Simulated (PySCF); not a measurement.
## C7H11OP: NMR shielding calculation

System: C7H11OP.
Method: GIAO PBE0/pcSseg-1 NMR shielding, non-relativistic, IEF-PCM acetone (PySCF 2.14.0).

The geometry comes from this level: PBE0-D3(BJ)/def2-SVP. It belongs to a series of runs on one base structure; here: solvent acetone. Figures and captions count atoms from 1; the log counts them from 0 in places.

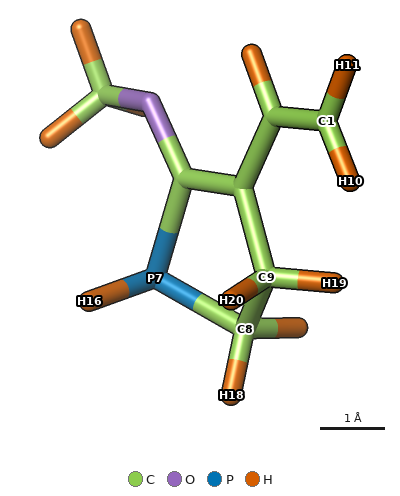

The structure as given in the input (stick view, seen at a tilt; atoms are numbered from 1 in the order of the input). Bond lengths as drawn: C–C 1.34 to 1.53 Å, C–H 1.09 to 1.11 Å, C–O 1.34 to 1.40 Å, C–P 1.85 to 1.86 Å and H–P 1.44 Å.

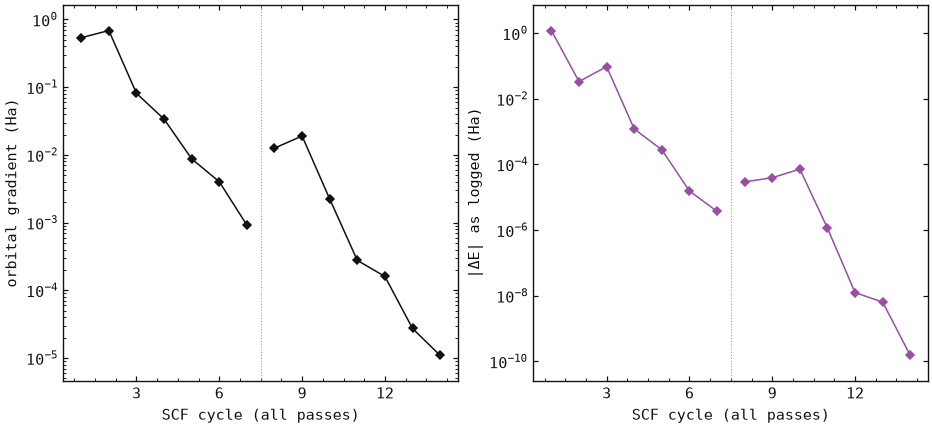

Convergence of the self-consistent field: orbital gradient and size of the energy change against the SCF cycle. The dotted line marks the change from a coarse to the final integration grid. The first 7 cycles use a coarse grid, the final grid takes over at cycle 8, and the field converges after 14 cycles in all.

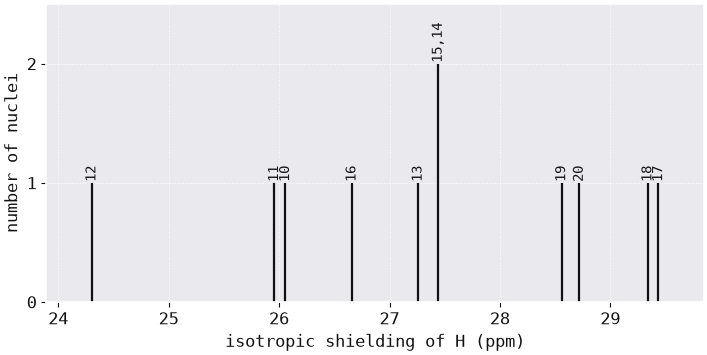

Isotropic shieldings of the hydrogen nuclei in this fixed geometry, labelled by atom number; shielding grows to the right, so chemical shift grows to the left. The least shielded is H12 (24.3 ppm), the most shielded H17 (29.4 ppm).

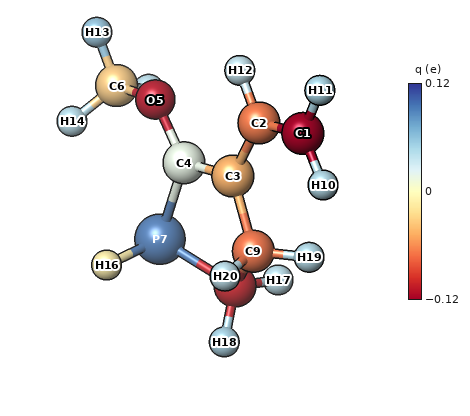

Hirshfeld charges, as the colour of each atom (ball-and-stick view, seen at a tilt; atoms are numbered from 1 in the order of the input). By element: C −0.12 to +0.02, O −0.11, P +0.10 and H −0.01 to +0.06 e.

The input and output of the run follow.

## The input
```
{"job": {"kind": "nmr", "xc": "PBE0", "basis": "pcSseg-1", "solvent": "acetone", "pop": true}, "charge": 0, "multiplicity": 1}
C     -0.309649     1.017730     2.644222
C      0.211774     0.128446     1.783073
C     -0.225501    -0.084316     0.417838
C      0.418705    -0.924141    -0.435441
O      1.530639    -1.586949    -0.073104
C      1.984391    -2.635319    -0.888818
P     -0.347960    -1.037432    -2.120149
C     -1.812920    -0.109418    -1.447891
C     -1.366311     0.668669    -0.209364
H     -1.137763     1.676901     2.368867
H      0.084019     1.117085     3.658447
H      1.047780    -0.500598     2.104715
H      2.908367    -3.013875    -0.432621
H      2.210419    -2.289362    -1.912914
H      1.248371    -3.455046    -0.949849
H      0.355512     0.076688    -2.696492
H     -2.552639    -0.878017    -1.171362
H     -2.271289     0.520365    -2.224663
H     -2.203393     0.803335     0.495189
H     -1.029230     1.685599    -0.487972
```

The first line tells a small driver script what to run in PySCF; the rest is the geometry in Å.

Launched with:
```bash
OMP_NUM_THREADS=1 python <driver script> task.json out
```

## The program's output
```
coarse grid: 17136 points
cycle   1  E = -689.1713964373  dE =  1.206e+00  |g| = 5.384e-01  |ddm| = 4.200e+00
cycle   2  E = -689.1377845215  dE =  3.361e-02  |g| = 6.869e-01  |ddm| = 1.095e+00
cycle   3  E = -689.2334813109  dE = -9.570e-02  |g| = 8.121e-02  |ddm| = 6.332e-01
cycle   4  E = -689.2346945806  dE = -1.213e-03  |g| = 3.378e-02  |ddm| = 1.021e-01
cycle   5  E = -689.2349748930  dE = -2.803e-04  |g| = 8.751e-03  |ddm| = 4.723e-02
cycle   6  E = -689.2349904935  dE = -1.560e-05  |g| = 4.019e-03  |ddm| = 1.138e-02
cycle   7  E = -689.2349942209  dE = -3.727e-06  |g| = 9.193e-04  |ddm| = 4.250e-03
final grid: 160688 points
cycle   8  E = -689.3002180170  dE = -2.952e-05  |g| = 1.261e-02  |ddm| = 4.137e-02
cycle   9  E = -689.3001785344  dE =  3.948e-05  |g| = 1.902e-02  |ddm| = 2.735e-02
cycle  10  E = -689.3002507555  dE = -7.222e-05  |g| = 2.236e-03  |ddm| = 1.765e-02
cycle  11  E = -689.3002519051  dE = -1.150e-06  |g| = 2.773e-04  |ddm| = 2.266e-03
cycle  12  E = -689.3002519176  dE = -1.249e-08  |g| = 1.604e-04  |ddm| = 4.385e-04
cycle  13  E = -689.3002519240  dE = -6.429e-09  |g| = 2.739e-05  |ddm| = 1.667e-04
cycle  14  E = -689.3002519242  dE = -1.523e-10  |g| = 1.095e-05  |ddm| = 3.463e-05
converged SCF energy = -689.3002519242

GIAO shielding tensors (ppm)
atom      isotropic    diamagn.    paramagn.     s11        s22        s33       span
  0 C       68.376     256.348    -187.971    -32.162     72.779    164.512    196.674
  1 C       48.085     251.453    -203.368    -70.962     47.552    167.664    238.626
  2 C       55.526     261.882    -206.356    -33.446     67.742    132.281    165.728
  3 C       18.372     261.159    -242.787    -51.895     42.696     64.316    116.211
  4 O      227.014     401.073    -174.058    101.957    271.268    307.818    205.861
  5 C      123.492     242.874    -119.382     93.038    100.421    177.016     83.978
  6 P      401.109     967.125    -566.016    324.635    425.792    452.901    128.266
  7 C      163.931     253.672     -89.741    144.333    166.766    180.695     36.362
  8 C      149.860     246.324     -96.464    128.492    157.147    163.941     35.450
  9 H       26.058      32.294      -6.237     23.248     23.925     30.999      7.752
 10 H       25.958      28.439      -2.481     24.032     24.388     29.454      5.422
 11 H       24.304      32.710      -8.407     21.042     22.427     29.441      8.399
 12 H       27.259      26.901       0.358     23.067     25.437     33.272     10.206
 13 H       27.447      27.881      -0.434     23.269     26.091     32.981      9.712
 14 H       27.435      27.475      -0.040     23.903     25.164     33.237      9.334
 15 H       26.659      29.862      -3.203     22.788     24.637     32.553      9.765
 16 H       29.436      30.515      -1.079     23.950     27.732     36.626     12.676
 17 H       29.339      29.347      -0.008     24.627     26.634     36.756     12.129
 18 H       28.558      31.532      -2.974     23.131     27.621     34.922     11.791
 19 H       28.718      31.484      -2.766     24.533     27.217     34.405      9.872
```

## Summary

```json
{"quantity": "outcome", "value": "converged"}
{"quantity": "total energy", "value": "−689.300252 hartree"}
{"quantity": "HOMO", "value": "−5.85 eV"}
{"quantity": "LUMO", "value": "−0.81 eV"}
{"quantity": "dipole moment", "value": "1.45 D"}
{"quantity": "isotropic shielding, C", "value": "18.4 to 163.9 ppm"}
{"quantity": "isotropic shielding, O", "value": "227.0 ppm"}
{"quantity": "isotropic shielding, P", "value": "401.1 ppm"}
{"quantity": "isotropic shielding, H", "value": "24.3 to 29.4 ppm"}
{"quantity": "hardware", "value": "1 CPU thread, shared host"}
{"quantity": "wall time", "value": "56 s"}
{"quantity": "peak memory", "value": "1.3 GiB"}
```

Hardware: one thread of Intel Xeon Platinum 8488C. The machine was shared with other jobs.
